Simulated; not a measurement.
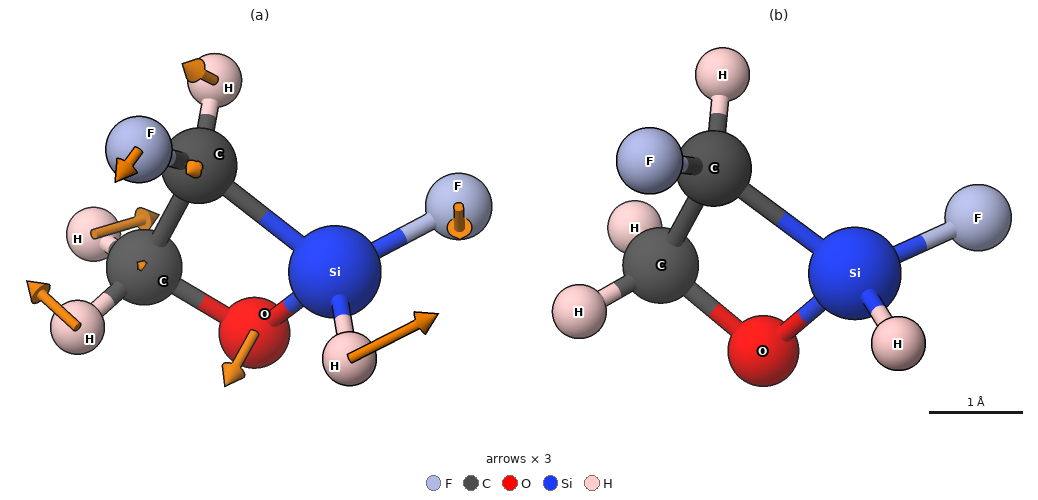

The structure of C$_{2}$H$_{4}$F$_{2}$OSi (coarse preliminary run) before (left) and after (right) a relaxation, at one scale. The orange arrows give the displacements, 3 times their true length.

The picture is a ball-and-stick view, seen at a tilt.

The start comes from a force field.

These are results of an electronic-structure code, RKS PBE-D4/def2-SVP, not measurements.

Input file:
```yaml
crystal:
  periodic: [false, false, false]
  atoms:
    - {symbol: F, position_ang: [1.068800, 0.568100, 1.636500]}
    - {symbol: C, position_ang: [-0.045200, 0.266400, 0.859900]}
    - {symbol: C, position_ang: [-0.015500, -1.126200, 0.169100]}
    - {symbol: O, position_ang: [-0.327400, -0.715900, -1.155200]}
    - {symbol: Si, position_ang: [-0.017800, 0.864100, -0.914300]}
    - {symbol: F, position_ang: [-1.266700, 1.809000, -1.271600]}
    - {symbol: H, position_ang: [-0.966500, 0.460300, 1.371200]}
    - {symbol: H, position_ang: [-0.635800, -1.846800, 0.606000]}
    - {symbol: H, position_ang: [1.018700, -1.575600, 0.212000]}
    - {symbol: H, position_ang: [1.270600, 1.245300, -1.510600]}
basis:
  gaussian: {orbitals: def2-SVP}
hamiltonian: {xc: pbe, dispersion: d4}
relax: {f_tol: 0.03, max_steps: 200}
```

Launched with:
```bash
dft run in.yaml --threads 4 --pin off --events-out ev --progress --plain --max-ram 10444MiB
```

### What changed between the two?

The energy falls by 9.71 kcal/mol in 7 geometry steps. The largest force component goes from 2.5 to 0.027 eV/Å. The largest move after the best rigid fit is that of H10, 0.38 Å. Largest moves by element: H 0.38 Å, O 0.26 Å, F 0.22 Å, C 0.08 Å, Si 0.03 Å. Some distances before and after: O4–Si5 1.628 → 1.694 Å, C3–H8 1.046 → 1.111 Å, C2–H7 1.071 → 1.112 Å, C2–Si5 1.872 → 1.912 Å. Bond angles that change, for instance: F6–Si5–H10 116.0° → 106.3°, O4–C3–H8 117.2° → 109.9°, O4–Si5–H10 111.0° → 116.4°. Cost: 7.5 s on 4 threads of Intel Xeon Platinum 8488C, on a shared host.
